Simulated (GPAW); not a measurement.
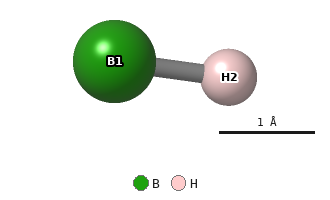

Fig. 1: The structure as given in the input (ball-and-stick view, seen at an oblique angle; atoms are numbered from 1 in the order of the input). Bond lengths as drawn: B–H 1.23 Å.

# Run report: BH, molecular dynamics

The run: molecular dynamics of BH (borane(1)), SMILES [BH]. Method and program: SVWN5/plane waves, RKS, scalar-relativistic datasets (GPAW 26.7.0).

The input (mol.py)
```python
import numpy as np
from ase import units
from ase.io import read
from ase.md.andersen import Andersen
from ase.md.velocitydistribution import MaxwellBoltzmannDistribution, Stationary, ZeroRotation
from gpaw import GPAW, PW, setup_paths
from gpaw.atom.configurations import parameters
from gpaw.atom.generator import Generator

# Geometry
atoms = read('mol.xyz')
atoms.center(vacuum=4.0)
atoms.pbc = True

# Generate the setups first
for symbol in ['B', 'H']:
    Generator(symbol, xcname='LDA_X+LDA_C_VWN', scalarrel=True, nofiles=True, txt=None).run(**parameters[symbol])
setup_paths.insert(0, '.')

# Calculator
calc = GPAW(mode=PW(400),
            xc='LDA_X+LDA_C_VWN',
            maxiter=150,
            symmetry='off',
            txt='mol.txt')
atoms.calc = calc

rng = np.random.default_rng(664)
MaxwellBoltzmannDistribution(atoms, temperature_K=800, rng=rng)
Stationary(atoms)
ZeroRotation(atoms)
dyn = Andersen(atoms, timestep=0.5 * units.fs, temperature_K=800, andersen_prob=0.05, rng=rng, trajectory='md.traj', logfile='-')
dyn.run(20)
```

File mol.xyz
```
2

B      0.000000     0.000000     0.000000
H      0.000000     0.000000     1.232400
```

Command:
```bash
OMP_NUM_THREADS=1 python mol.py
```

The program's output
```
DeprecationWarning: Use thermalize_momenta
  warnings.warn('Periodic boundary conditions are ignored '
RuntimeWarning: invalid value encountered in divide
  omega = np.dot(np.linalg.inv(basis), np.select([Ip > 0], [Lp / Ip]))
Time[ps]      Etot[eV]     Epot[eV]     Ekin[eV]    T[K]
0.0000          -4.7525      -5.0735       0.3209  1241.5
0.0005          -4.7526      -5.0398       0.2871  1110.7
0.0010          -4.7463      -4.9748       0.2285   883.7
0.0015          -4.7449      -4.8900       0.1451   561.3
0.0020          -4.7431      -4.8081       0.0650   251.2
0.0025          -4.7418      -4.7563       0.0145    56.0
0.0030          -4.7418      -4.7542       0.0125    48.2
0.0035          -4.7430      -4.8027       0.0597   230.8
0.0040          -4.7448      -4.8832       0.1385   535.6
0.0045          -4.7462      -4.9687       0.2225   860.7
0.0050          -4.7469      -5.0358       0.2889  1117.5
0.0055          -4.7469      -5.0721       0.3252  1258.0
0.0060          -4.9923      -5.0602       0.0680   262.9
0.0065          -4.9921      -5.0442       0.0521   201.7
0.0070          -4.9918      -5.0273       0.0355   137.4
0.0075          -4.9876      -5.0136       0.0260   100.4
0.0080          -4.9875      -5.0066       0.0191    73.9
0.0085          -4.9901      -5.0056       0.0155    59.9
0.0090          -4.9903      -5.0133       0.0231    89.2
0.0095          -4.7852      -5.0589       0.2737  1058.7
0.0100          -4.7869      -5.0776       0.2907  1124.6
```

Trajectory as extended XYZ (Å, eV, eV/Å), 21 frames, from step=0 to step=20
```
2
Properties=species:S:1:pos:R:3:forces:R:3 step=0 time_fs=0.0 energy=-5.07349 temperature=1241.5
B     4.0000    4.0000    4.0000    0.0000   0.0000  -0.4131
H     4.0000    4.0000    5.2324    0.0000   0.0000   0.4134
2
Properties=species:S:1:pos:R:3:forces:R:3 step=1 time_fs=0.5 energy=-5.03976 temperature=1110.7
B     4.0000    4.0000    4.0034    0.0000   0.0000  -1.2821
H     4.0000    4.0000    5.1954    0.0000   0.0000   1.2822
2
Properties=species:S:1:pos:R:3:forces:R:3 step=2 time_fs=1.0 energy=-4.97477 temperature=883.7
B     4.0000    4.0005    4.0066    0.0000   0.0106  -2.2493
H     4.0000    3.9950    5.1615    0.0000  -0.0107   2.2503
2
Properties=species:S:1:pos:R:3:forces:R:3 step=3 time_fs=1.5 energy=-4.89000 temperature=561.3
B     4.0000    4.0009    4.0093    0.0000   0.0313  -3.2098
H     4.0000    3.9900    5.1330    0.0000  -0.0315   3.2115
2
Properties=species:S:1:pos:R:3:forces:R:3 step=4 time_fs=2.0 energy=-4.80807 temperature=251.2
B     4.0000    4.0014    4.0112    0.0000   0.0605  -4.0076
H     4.0000    3.9849    5.1121    0.0000  -0.0604   4.0091
2
Properties=species:S:1:pos:R:3:forces:R:3 step=5 time_fs=2.5 energy=-4.75630 temperature=56.0
B     4.0000    4.0019    4.0123    0.0000   0.0919  -4.4727
H     4.0000    3.9797    5.1008    0.0000  -0.0917   4.4746
2
Properties=species:S:1:pos:R:3:forces:R:3 step=6 time_fs=3.0 energy=-4.75422 temperature=48.2
B     4.0000    4.0024    4.0123    0.0000   0.1167  -4.4903
H     4.0000    3.9742    5.1003    0.0000  -0.1168   4.4924
2
Properties=species:S:1:pos:R:3:forces:R:3 step=7 time_fs=3.5 energy=-4.80266 temperature=230.8
B     4.0000    4.0029    4.0114    0.0000   0.1279  -4.0554
H     4.0000    3.9685    5.1105    0.0000  -0.1278   4.0578
2
Properties=species:S:1:pos:R:3:forces:R:3 step=8 time_fs=4.0 energy=-4.88323 temperature=535.6
B     4.0000    4.0035    4.0095    0.0000   0.1209  -3.2773
H     4.0000    3.9625    5.1304    0.0000  -0.1208   3.2795
2
Properties=species:S:1:pos:R:3:forces:R:3 step=9 time_fs=4.5 energy=-4.96871 temperature=860.7
B     4.0000    4.0041    4.0069    0.0000   0.0975  -2.3235
H     4.0000    3.9562    5.1582    0.0000  -0.0976   2.3247
2
Properties=species:S:1:pos:R:3:forces:R:3 step=10 time_fs=5.0 energy=-5.03579 temperature=1117.5
B     4.0000    4.0047    4.0038    0.0000   0.0634  -1.3524
H     4.0000    3.9496    5.1915    0.0000  -0.0636   1.3534
2
Properties=species:S:1:pos:R:3:forces:R:3 step=11 time_fs=5.5 energy=-5.07209 temperature=1258.0
B     4.0000    4.0053    4.0004    0.0000   0.0246  -0.4737
H     4.0000    3.9429    5.2280    0.0000  -0.0248   0.4746
2
Properties=species:S:1:pos:R:3:forces:R:3 step=12 time_fs=6.0 energy=-5.06024 temperature=262.9
B     4.0000    4.0060    4.0020    0.0000   0.0496  -0.8437
H     4.0000    3.9361    5.2112    0.0000  -0.0496   0.8442
2
Properties=species:S:1:pos:R:3:forces:R:3 step=13 time_fs=6.5 energy=-5.04420 temperature=201.7
B     4.0000    4.0066    4.0034    0.0000   0.0786  -1.1954
H     4.0000    3.9292    5.1964    0.0000  -0.0786   1.1961
2
Properties=species:S:1:pos:R:3:forces:R:3 step=14 time_fs=7.0 energy=-5.02731 temperature=137.4
B     4.0000    4.0073    4.0045    0.0000   0.1091  -1.4958
H     4.0000    3.9222    5.1844    0.0000  -0.1091   1.4967
2
Properties=species:S:1:pos:R:3:forces:R:3 step=15 time_fs=7.5 energy=-5.01359 temperature=100.4
B     3.9996    4.0079    4.0053   -0.0066   0.1374  -1.7110
H     4.0041    3.9148    5.1760    0.0067  -0.1375   1.7117
2
Properties=species:S:1:pos:R:3:forces:R:3 step=16 time_fs=8.0 energy=-5.00661 temperature=73.9
B     3.9992    4.0087    4.0057   -0.0142   0.1593  -1.8129
H     4.0083    3.9072    5.1717    0.0142  -0.1593   1.8137
2
Properties=species:S:1:pos:R:3:forces:R:3 step=17 time_fs=8.5 energy=-5.00563 temperature=59.9
B     3.9988    4.0080    4.0057   -0.0215   0.1489  -1.8278
H     4.0125    3.9140    5.1718    0.0215  -0.1488   1.8286
2
Properties=species:S:1:pos:R:3:forces:R:3 step=18 time_fs=9.0 energy=-5.01334 temperature=89.2
B     3.9984    4.0074    4.0052   -0.0270   0.1285  -1.7149
H     4.0167    3.9206    5.1762    0.0270  -0.1285   1.7160
2
Properties=species:S:1:pos:R:3:forces:R:3 step=19 time_fs=9.5 energy=-5.05886 temperature=1058.7
B     3.9980    4.0068    4.0022   -0.0170   0.0592  -0.8779
H     4.0210    3.9268    5.2089    0.0170  -0.0592   0.8787
2
Properties=species:S:1:pos:R:3:forces:R:3 step=20 time_fs=10.0 energy=-5.07760 temperature=1124.6
B     3.9976    4.0063    3.9989   -0.0032   0.0087  -0.1340
H     4.0254    3.9322    5.2438    0.0032  -0.0086   0.1346
```

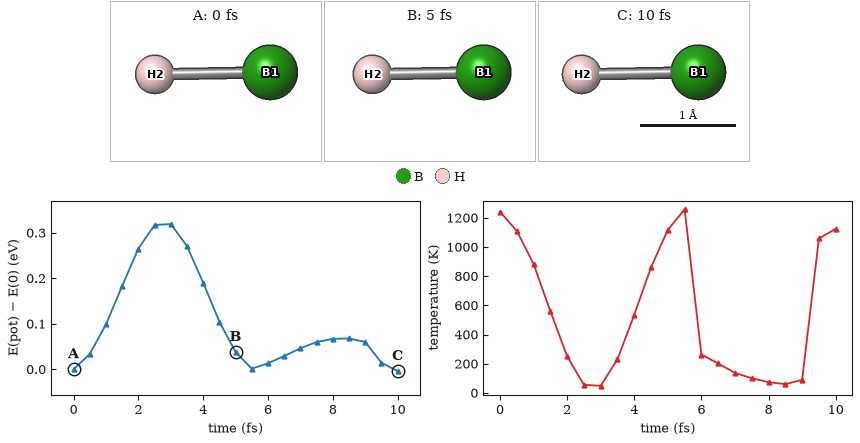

Fig. 2: Frames of the molecular dynamics (ball-and-stick, seen at a tilt) above the curves, on which the letters mark them. The trajectory kept here has 21 frames over 10 fs. The temperature starts at 1241 K, ranges from 48 to 1258 K and averages 499 K over the second half. The potential energy ends 0.004 eV below its first value. After an unweighted best fit of the last frame on the first, the root-mean-square displacement is 0.01 Å.

Summary

| quantity | value |
| --- | --- |
| outcome | finished |
| mean temperature over the second half | 499 K |
| trajectory | 21 frames kept, 10 fs |
| hardware | 1 thread of Arm Neoverse V1, 24 GiB of memory available, shared host |
| wall time | 32 s |
| peak memory | 0.2 GiB |

Remarks

So short a trajectory is not equilibrated.
